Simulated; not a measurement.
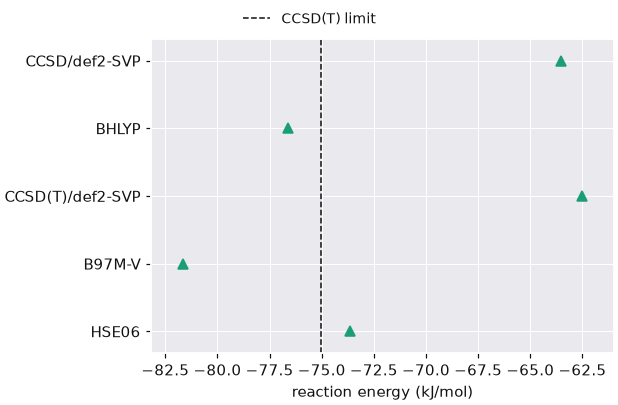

Electronic reaction energy of CH₆ClNSi (C[SiH](N)Cl) + CH₆GeO₂ (C[O][GeH2][OH]) → CH₆ClNOSi (C[Si](N)(O)Cl) + CH₆GeO (C[O][GeH3]) (SMILES in brackets) at several levels (functionals in def2-TZVPP unless a basis is named), isolated molecules at PBE0-D4 triple-zeta geometries, minima by their frequencies, no zero-point or thermal terms. The line is frozen-core CCSD(T) at the basis limit (MP2 extrapolated from triple and quadruple zeta, plus CCSD(T) less MP2 in a smaller set). No dispersion term is added to BHLYP and HSE06. The distance of CCSD/def2-SVP and CCSD(T)/def2-SVP to the limit includes basis error.

> Which level comes closest to the line (CCSD(T) limit), and which misses most?

Closest HSE06 (−73.6 kJ/mol), against −75.0 kJ/mol; farthest CCSD(T)/def2-SVP (−62.5 kJ/mol).

> Give the values.

```
           level  kJ/mol  less CCSD(T) limit
   CCSD/def2-SVP   −63.5                11.5
           BHLYP   −76.6                −1.6
CCSD(T)/def2-SVP   −62.5                12.5
          B97M-V   −81.6                −6.6
           HSE06   −73.6                 1.4
   CCSD(T) limit   −75.0                 0.0
```

Known limits of this run: no scalar relativity up to krypton; outer-core shells are correlated without core-valence functions, which makes the correlated values less sure; one conformer of each flexible molecule.
